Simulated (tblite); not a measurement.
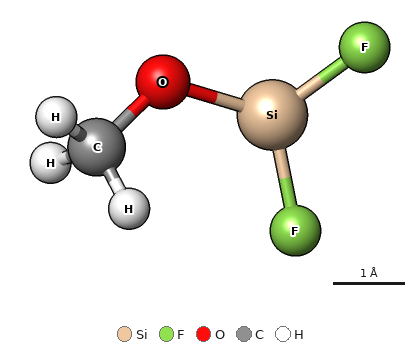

The input geometry (ball-and-stick view, seen at a tilt). Bond lengths as drawn: C–H 1.04 to 1.05 Å, C–O 1.40 Å, F–Si 1.68 Å and O–Si 1.77 Å.

# Geometry relaxation, with input and output: CH3F2OSi (part 1 of 2)

System: CH3F2OSi, multiplicity 2, SMILES CO[Si](F)F.
Method: GFN2-xTB geometry optimisation, gas phase (tblite 0.8.0).

### Input file
```
{"job": {"kind": "relax", "xc": "GFN2-xTB", "basis": "xTB"}, "charge": 0, "multiplicity": 2}
Si    -0.368779     1.406044     2.093025
F      1.038286     1.681023     2.961867
F     -0.926190     2.721778     1.216532
O     -0.475694    -0.181262     1.307848
C     -0.999455    -0.374169     0.020828
H     -2.029521    -0.567683     0.128596
H     -0.854374     0.466298    -0.581132
H     -0.560352    -1.216392    -0.429687
```

The first line tells a small driver script what to run in tblite; the rest is the geometry in Å.

Machine: 1 CPU thread, shared host.

Command:
```bash
OMP_NUM_THREADS=1 python <driver script> task.json out
```

### Output
```
step      E/eV     max force
  0    -516.55026    3.430
  1    -516.90429    2.335
  2    -517.18517    2.632
  3    -517.30020    1.138
  4    -517.40972    1.192
  5    -517.47422    0.939
  6    -517.49229    0.502
  7    -517.50009    0.205
  8    -517.50432    0.254
  9    -517.50797    0.226
 10    -517.50911    0.104
 11    -517.50970    0.083
 12    -517.51041    0.131
 13    -517.51122    0.136
 14    -517.51188    0.086
 15    -517.51233    0.077
 16    -517.51266    0.064
 17    -517.51294    0.078
 18    -517.51316    0.050
 19    -517.51329    0.032
 20    -517.51340    0.033
 21    -517.51353    0.051
 22    -517.51376    0.067
 23    -517.51419    0.097
 24    -517.51488    0.130
 25    -517.51584    0.138
 26    -517.51695    0.105
 27    -517.51784    0.079
 28    -517.51834    0.072
 29    -517.51864    0.048
 30    -517.51882    0.043
 31    -517.51905    0.051
 32    -517.51931    0.054
 33    -517.51962    0.056
 34    -517.52006    0.067
 35    -517.52079    0.090
 36    -517.52176    0.114
 37    -517.52281    0.105
 38    -517.52380    0.055
 39    -517.52392    0.083
 40    -517.52430    0.077
 41    -517.52448    0.042
 42    -517.52462    0.036
 43    -517.52493    0.046
 44    -517.52510    0.044
 45    -517.52519    0.021
 46    -517.52521    0.014
 47    -517.52523    0.012
 48    -517.52524    0.014
 49    -517.52526    0.013
 50    -517.52528    0.016
 51    -517.52530    0.019
 52    -517.52534    0.027
 53    -517.52543    0.048
 54    -517.52558    0.063
 55    -517.52581    0.059
 56    -517.52609    0.051
 57    -517.52633    0.043
 58    -517.52657    0.066
 59    -517.52686    0.082
 60    -517.52706    0.056
 61    -517.52712    0.039
 62    -517.52713    0.032
 63    -517.52719    0.010
 64    -517.52720    0.010
 65    -517.52721    0.004
```

### Trajectory as extended XYZ (Å, eV, eV/Å), 34 frames, from step=0 to step=65
```
8
Properties=species:S:1:pos:R:3:forces:R:3 step=0 energy=-516.55026
Si   -0.3688    1.4060    2.0930   -0.6140  -1.5790   0.2320
F     1.0383    1.6810    2.9619   -1.1510  -0.1770  -1.5520
F    -0.9262    2.7218    1.2165    1.1480  -1.3270   0.4270
O    -0.4757   -0.1813    1.3078    1.0080   3.0240   1.2670
C    -0.9995   -0.3742    0.0208    0.0280   0.0700   1.1020
H    -2.0295   -0.5677    0.1286   -1.4950  -0.1900   0.0120
H    -0.8544    0.4663   -0.5811    0.2030   1.3270  -1.0880
H    -0.5604   -1.2164   -0.4297    0.8740  -1.1480  -0.3990
8
Properties=species:S:1:pos:R:3:forces:R:3 step=2 energy=-517.18517
Si   -0.4065    1.3332    2.1116   -0.8270   1.7030   1.6530
F     0.9792    1.6708    2.8777   -0.1430  -0.0510  -0.7430
F    -0.8629    2.6473    1.2399    0.6550  -0.7130   0.1600
O    -0.4325   -0.0346    1.3513   -0.2410  -1.5480  -2.1150
C    -0.9940   -0.3625    0.0534   -0.0140   0.2150  -0.2540
H    -2.0841   -0.5731    0.1322    0.7060   0.2170   0.2300
H    -0.8499    0.5060   -0.6171   -0.1410  -0.4430   0.2480
H    -0.5254   -1.2515   -0.4312    0.0040   0.6200   0.8210
8
Properties=species:S:1:pos:R:3:forces:R:3 step=4 energy=-517.40972
Si   -0.4512    1.3488    2.1649   -0.7010  -0.9430   0.2010
F     0.9631    1.6674    2.8307    0.1950   0.0170  -0.2980
F    -0.8237    2.6079    1.2487    0.2390   0.1530  -0.2160
O    -0.4257   -0.0333    1.3037    0.1260   0.2960   0.0700
C    -0.9957   -0.3523    0.0517   -0.0710   0.1700  -0.3770
H    -2.0738   -0.5666    0.1413    0.3480   0.1320   0.1330
H    -0.8539    0.5031   -0.6209   -0.1520  -0.2200  -0.0410
H    -0.5151   -1.2393   -0.4022    0.0160   0.3950   0.5290
8
Properties=species:S:1:pos:R:3:forces:R:3 step=6 energy=-517.49229
Si   -0.5117    1.3162    2.2119    0.0020  -0.3840  -0.3230
F     0.9483    1.6626    2.7733   -0.0620  -0.1110  -0.0650
F    -0.7786    2.5770    1.2500   -0.0280   0.1380  -0.0110
O    -0.4105   -0.0061    1.2804    0.0100   0.0450   0.3060
C    -0.9976   -0.3364    0.0439    0.0640   0.1200   0.0670
H    -2.0621   -0.5574    0.1541    0.0430   0.0680   0.0840
H    -0.8629    0.5009   -0.6347   -0.1090   0.0390  -0.2350
H    -0.5009   -1.2212   -0.3611    0.0800   0.0850   0.1770
8
Properties=species:S:1:pos:R:3:forces:R:3 step=8 energy=-517.50432
Si   -0.5196    1.3014    2.2060    0.0430   0.2310  -0.0620
F     0.9424    1.6555    2.7617   -0.0740  -0.1270  -0.0310
F    -0.7737    2.5781    1.2507   -0.0420  -0.0030   0.0630
O    -0.4089   -0.0072    1.2860   -0.0140  -0.2380  -0.0850
C    -0.9944   -0.3282    0.0464    0.0350   0.0430   0.0470
H    -2.0574   -0.5522    0.1605    0.0200   0.0600   0.0680
H    -0.8697    0.5019   -0.6476   -0.0540   0.0110  -0.0780
H    -0.4947   -1.2138   -0.3458    0.0850   0.0240   0.0780
8
Properties=species:S:1:pos:R:3:forces:R:3 step=10 energy=-517.50911
Si   -0.5199    1.3022    2.1957   -0.0280   0.0970   0.0250
F     0.9388    1.6455    2.7584    0.0080  -0.0910  -0.0130
F    -0.7769    2.5832    1.2523   -0.0280   0.0200  -0.0080
O    -0.4090   -0.0189    1.2888    0.0210   0.0120  -0.0330
C    -0.9918   -0.3232    0.0479   -0.0090  -0.0400  -0.0240
H    -2.0535   -0.5465    0.1669   -0.0190   0.0250   0.0320
H    -0.8758    0.5021   -0.6566   -0.0020  -0.0050   0.0340
H    -0.4880   -1.2088   -0.3356    0.0570  -0.0190  -0.0130
8
Properties=species:S:1:pos:R:3:forces:R:3 step=12 energy=-517.51041
Si   -0.5221    1.3073    2.1941   -0.0350  -0.0810  -0.0180
F     0.9384    1.6363    2.7565    0.0320  -0.0620   0.0000
F    -0.7797    2.5864    1.2520   -0.0230   0.0610  -0.0390
O    -0.4075   -0.0192    1.2881    0.0060   0.1290   0.0220
C    -0.9915   -0.3245    0.0472    0.0060  -0.0160   0.0170
H    -2.0539   -0.5435    0.1708    0.0020  -0.0110   0.0070
H    -0.8775    0.5018   -0.6568    0.0060  -0.0150   0.0300
H    -0.4823   -1.2088   -0.3340    0.0070  -0.0040  -0.0180
8
Properties=species:S:1:pos:R:3:forces:R:3 step=14 energy=-517.51188
Si   -0.5279    1.3121    2.1925   -0.0020  -0.0590  -0.0360
F     0.9389    1.6189    2.7525    0.0040  -0.0310   0.0060
F    -0.7840    2.5929    1.2498   -0.0030   0.0340  -0.0070
O    -0.4050   -0.0121    1.2860   -0.0040   0.0860   0.0100
C    -0.9905   -0.3270    0.0480    0.0150   0.0290   0.0370
H    -2.0542   -0.5406    0.1766    0.0410  -0.0590  -0.0170
H    -0.8793    0.5005   -0.6551    0.0070  -0.0230   0.0000
H    -0.4741   -1.2091   -0.3325   -0.0580   0.0240   0.0070
8
Properties=species:S:1:pos:R:3:forces:R:3 step=16 energy=-517.51266
Si   -0.5308    1.3140    2.1907    0.0080   0.0630   0.0080
F     0.9391    1.6079    2.7508   -0.0150  -0.0150   0.0070
F    -0.7863    2.5978    1.2487    0.0110   0.0010   0.0250
O    -0.4037   -0.0051    1.2843    0.0120  -0.0240  -0.0220
C    -0.9893   -0.3268    0.0502    0.0010   0.0240  -0.0010
H    -2.0521   -0.5427    0.1787    0.0240  -0.0570  -0.0080
H    -0.8797    0.4987   -0.6542    0.0000  -0.0020  -0.0270
H    -0.4732   -1.2081   -0.3314   -0.0400   0.0090   0.0170
8
Properties=species:S:1:pos:R:3:forces:R:3 step=18 energy=-517.51316
Si   -0.5321    1.3173    2.1894   -0.0020   0.0440   0.0230
F     0.9388    1.6005    2.7509   -0.0050   0.0020   0.0140
F    -0.7872    2.6018    1.2493    0.0180   0.0140   0.0180
O    -0.4022   -0.0011    1.2829    0.0130  -0.0260  -0.0110
C    -0.9886   -0.3251    0.0515   -0.0110  -0.0060  -0.0250
H    -2.0492   -0.5483    0.1792   -0.0140  -0.0230   0.0080
H    -0.8800    0.4975   -0.6556   -0.0130   0.0140  -0.0310
H    -0.4757   -1.2070   -0.3298    0.0120  -0.0200   0.0060
8
Properties=species:S:1:pos:R:3:forces:R:3 step=20 energy=-517.51340
Si   -0.5328    1.3203    2.1894   -0.0010  -0.0270  -0.0050
F     0.9385    1.5968    2.7519    0.0020   0.0120   0.0180
F    -0.7866    2.6052    1.2505    0.0200   0.0250   0.0090
O    -0.4008    0.0003    1.2820   -0.0080   0.0240  -0.0050
C    -0.9887   -0.3246    0.0508   -0.0040  -0.0150  -0.0110
H    -2.0484   -0.5523    0.1800   -0.0110   0.0000   0.0070
H    -0.8811    0.4974   -0.6581   -0.0210  -0.0060  -0.0110
H    -0.4761   -1.2075   -0.3287    0.0240  -0.0130  -0.0030
8
Properties=species:S:1:pos:R:3:forces:R:3 step=22 energy=-517.51376
Si   -0.5340    1.3233    2.1895    0.0120  -0.0530  -0.0390
F     0.9378    1.5928    2.7549   -0.0090   0.0140   0.0170
F    -0.7831    2.6119    1.2538    0.0220   0.0130   0.0160
O    -0.3997    0.0042    1.2791   -0.0300   0.0520  -0.0190
C    -0.9894   -0.3255    0.0486    0.0050  -0.0130   0.0160
H    -2.0484   -0.5581    0.1819    0.0160   0.0170  -0.0040
H    -0.8851    0.4966   -0.6629   -0.0280  -0.0500   0.0190
H    -0.4740   -1.2095   -0.3271    0.0110   0.0200  -0.0070
8
Properties=species:S:1:pos:R:3:forces:R:3 step=24 energy=-517.51488
Si   -0.5366    1.3303    2.1876    0.0300  -0.0060  -0.0580
F     0.9340    1.5816    2.7669   -0.0410   0.0060   0.0050
F    -0.7684    2.6348    1.2670    0.0260  -0.0260   0.0360
O    -0.3987    0.0202    1.2665   -0.0270   0.0310  -0.0430
C    -0.9916   -0.3299    0.0425    0.0120  -0.0040   0.0500
H    -2.0472   -0.5759    0.1877    0.0480   0.0360  -0.0250
H    -0.9013    0.4891   -0.6774   -0.0330  -0.1150   0.0510
H    -0.4663   -1.2145   -0.3227   -0.0150   0.0780  -0.0170
8
Properties=species:S:1:pos:R:3:forces:R:3 step=26 energy=-517.51695
Si   -0.5400    1.3423    2.1810    0.0120   0.0820  -0.0080
F     0.9246    1.5621    2.7886   -0.0530  -0.0070  -0.0070
F    -0.7397    2.6747    1.2928    0.0230  -0.0420   0.0290
O    -0.3977    0.0508    1.2414    0.0350  -0.0410  -0.0270
C    -0.9951   -0.3385    0.0349    0.0040   0.0060   0.0470
H    -2.0426   -0.6053    0.1965    0.0210   0.0250  -0.0190
H    -0.9330    0.4679   -0.7009   -0.0200  -0.1010   0.0230
H    -0.4526   -1.2183   -0.3165   -0.0220   0.0780  -0.0370
8
Properties=species:S:1:pos:R:3:forces:R:3 step=28 energy=-517.51834
Si   -0.5446    1.3553    2.1745   -0.0170   0.0320   0.0220
F     0.9136    1.5412    2.8047   -0.0260   0.0000   0.0070
F    -0.7151    2.7076    1.3148    0.0140   0.0020  -0.0130
O    -0.3932    0.0770    1.2200    0.0600  -0.0360   0.0190
C    -0.9974   -0.3450    0.0321   -0.0050   0.0030   0.0110
H    -2.0374   -0.6284    0.2043   -0.0180   0.0020   0.0220
H    -0.9609    0.4447   -0.7200   -0.0040  -0.0140  -0.0210
H    -0.4411   -1.2168   -0.3127   -0.0040   0.0120  -0.0450
8
Properties=species:S:1:pos:R:3:forces:R:3 step=30 energy=-517.51882
Si   -0.5483    1.3630    2.1716   -0.0220  -0.0290  -0.0080
F     0.9060    1.5301    2.8139   -0.0080   0.0060   0.0230
F    -0.7007    2.7254    1.3259    0.0100   0.0110  -0.0270
O    -0.3876    0.0895    1.2097    0.0260   0.0010   0.0090
C    -0.9987   -0.3482    0.0311    0.0030  -0.0010  -0.0020
H    -2.0355   -0.6404    0.2103    0.0010   0.0000   0.0430
H    -0.9764    0.4315   -0.7316    0.0020   0.0220  -0.0050
H    -0.4349   -1.2153   -0.3130   -0.0100  -0.0100  -0.0310
8
Properties=species:S:1:pos:R:3:forces:R:3 step=32 energy=-517.51931
Si   -0.5500    1.3628    2.1707   -0.0010  -0.0410  -0.0350
F     0.9019    1.5322    2.8178   -0.0130   0.0020   0.0260
F    -0.6972    2.7259    1.3242    0.0050  -0.0070  -0.0220
O    -0.3818    0.0871    1.2103   -0.0080   0.0250  -0.0290
C    -0.9987   -0.3486    0.0323    0.0090  -0.0010  -0.0100
H    -2.0359   -0.6396    0.2152    0.0300   0.0010   0.0380
H    -0.9780    0.4296   -0.7328   -0.0040   0.0380   0.0270
H    -0.4364   -1.2139   -0.3198   -0.0180  -0.0170   0.0050
```

Time and hardware: the GFN2-xTB geometry optimisation behind this (8 atoms in its input) took 1 s on one thread of Arm Neoverse V1. The machine was shared with other jobs, which can slow a run.
